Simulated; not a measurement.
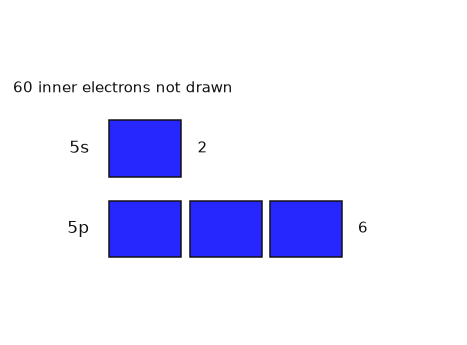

*The outer shells as the input fills them: a box for each of the 2l + 1 orbitals, shaded by the share of the shell that is filled, with the electron count at the right.*

Atomic calculation for Yb²⁺

The ytterbium ion Yb²⁺ in the configuration [Xe] 4f14. The speed of light is set to 13703.6 atomic units. Computed at this level: Dirac Kohn-Sham, PBE, spin-unpolarised, spherical densities, point nucleus (the in-house radial solver).

## Results in brief

| quantity | value |
| --- | --- |
| outcome | converged |
| total energy | −13394.7134 hartree |
| kinetic energy | 13391.1396 hartree |
| electron–nucleus energy | −31864.5734 hartree |
| Hartree energy | 5358.1569 hartree |
| exchange–correlation energy | −279.436587 hartree |
| radius at density 0.001 e/bohr³ | 3.30 bohr |
| SCF iterations | 17 |
| hardware | 1 CPU thread, shared host |

## Remarks

The speed of light is 100 times its true value, so the relativistic shifts and splittings are not those of the real element.

## Input
```
Z 70
configuration [Xe] 4f14
relativity Dirac
functional pbe,pbe
spin unpolarised
j_filling average
nucleus point
c 13703.59991
```

Energies in input and log are in hartree, lengths in bohr.

## Output
```
1s1/2   1   2.0000       -2086.26039705
2s1/2   1   2.0000        -338.71115805
2p1/2   1   2.0000        -323.78791207
2p3/2   1   4.0000        -323.78467425
3s1/2   1   2.0000         -76.04538970
3p1/2   1   2.0000         -69.23313782
3p3/2   1   4.0000         -69.23245918
3d3/2   1   4.0000         -56.54061082
3d5/2   1   6.0000         -56.54043437
4s1/2   1   2.0000         -14.86381184
4p1/2   1   2.0000         -12.09419427
4p3/2   1   4.0000         -12.09404391
4d3/2   1   4.0000          -7.09333868
4d5/2   1   6.0000          -7.09330579
4f5/2   1   6.0000          -0.79088425
4f7/2   1   8.0000          -0.79087898
5s1/2   1   2.0000          -2.19340165
5p1/2   1   2.0000          -1.47153882
5p3/2   1   4.0000          -1.47152104
Etot -13394.713438509243
Ekin 13391.139564147532
Encl -31864.57335620072
Eh 5358.156940869114
Exc -279.43658732517
err 6.382161868735482e-09
it 17
```

## Orbitals

```
orbital  occupation  energy (eV)  ⟨r⟩ (bohr)  outer maximum (bohr)
     1s           2     −56770.0     0.02165                0.0144
     2s           2      −9216.8     0.09173                0.0784
  2p1/2           2      −8810.7     0.07766                0.0609
  2p3/2           4      −8810.6     0.07766                0.0609
     3s           2      −2069.3      0.2343                 0.216
  3p1/2           2      −1883.9      0.2242                 0.204
  3p3/2           4      −1883.9      0.2242                 0.204
  3d3/2           4      −1538.5      0.1974                 0.162
  3d5/2           6      −1538.5      0.1974                 0.162
     4s           2     −404.465      0.5270                 0.490
  4p1/2           2     −329.100      0.5371                 0.493
  4p3/2           4     −329.096      0.5371                 0.493
  4d3/2           4     −193.020      0.5627                 0.493
  4d5/2           6     −193.019      0.5627                 0.493
     5s           2      −59.685       1.319                  1.17
  5p1/2           2      −40.043       1.495                  1.28
  5p3/2           4      −40.042       1.495                  1.28
  4f5/2           6      −21.521      0.7425                 0.476
  4f7/2           8      −21.521      0.7426                 0.476
```

## Slater integrals of the outer shells (hartree)

| integral | value |
| --- | --- |
| F0(4f7/2,4f7/2) | 1.2688 |
| F2(4f7/2,4f7/2) | 0.5915 |
| F4(4f7/2,4f7/2) | 0.3690 |
| F6(4f7/2,4f7/2) | 0.2649 |
| F0(4f7/2,4f5/2) | 1.2688 |
| F2(4f7/2,4f5/2) | 0.5915 |
| F4(4f7/2,4f5/2) | 0.3690 |
| F6(4f7/2,4f5/2) | 0.2649 |

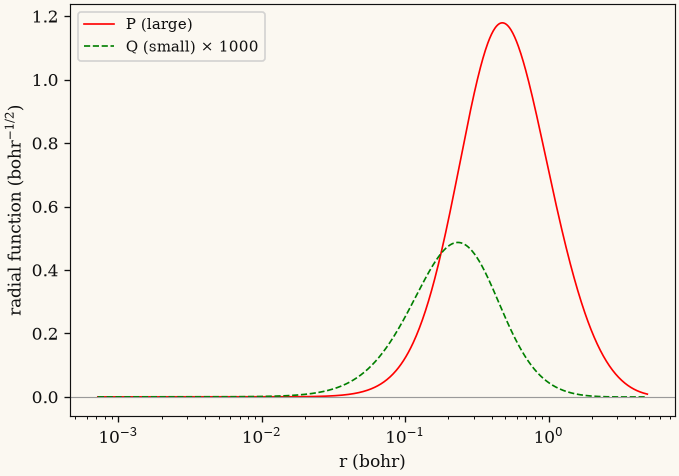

*The large and small radial components of one occupied spinor.*

It is 4f5/2. The spinor has κ = 3: the large component has l = 3 and 0 radial nodes, the small one has l = 2. The small component carries 7.4×10⁻⁶ % of the norm; ⟨r⟩ = 0.743 bohr and the eigenvalue is −21.5 eV. The nodes of P give n − l − 1 and its extent picks the shell; Q has as many nodes as P for κ < 0 and one more for κ > 0.

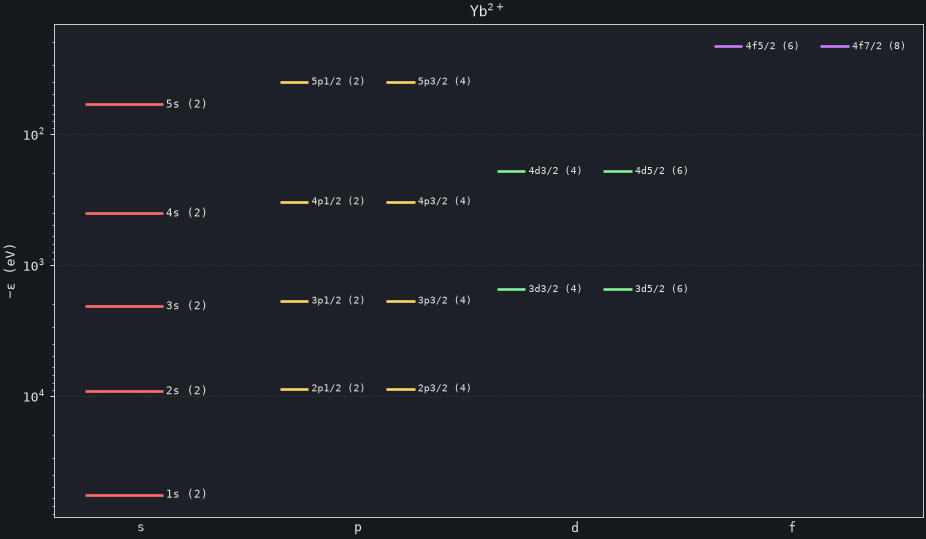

*All occupied levels, on a logarithmic scale of binding energy, are drawn (occupations in brackets, the lower j at the left of each column).*

The highest occupied level is 4f7/2 at −21.5 eV. The highest 4 occupied levels, from the top down, are 4f7/2 (−21.5 eV), 4f5/2 (−21.5 eV), 5p3/2 (−40.0 eV), 5p1/2 (−40.0 eV). Spin-orbit splittings: 4f 0.000144 eV, 5p 0.000484 eV, 4d 0.000895 eV, 4p 0.00409 eV.

Time and hardware: the run behind this took 0.26 s of wall time on one thread (processor not recorded).
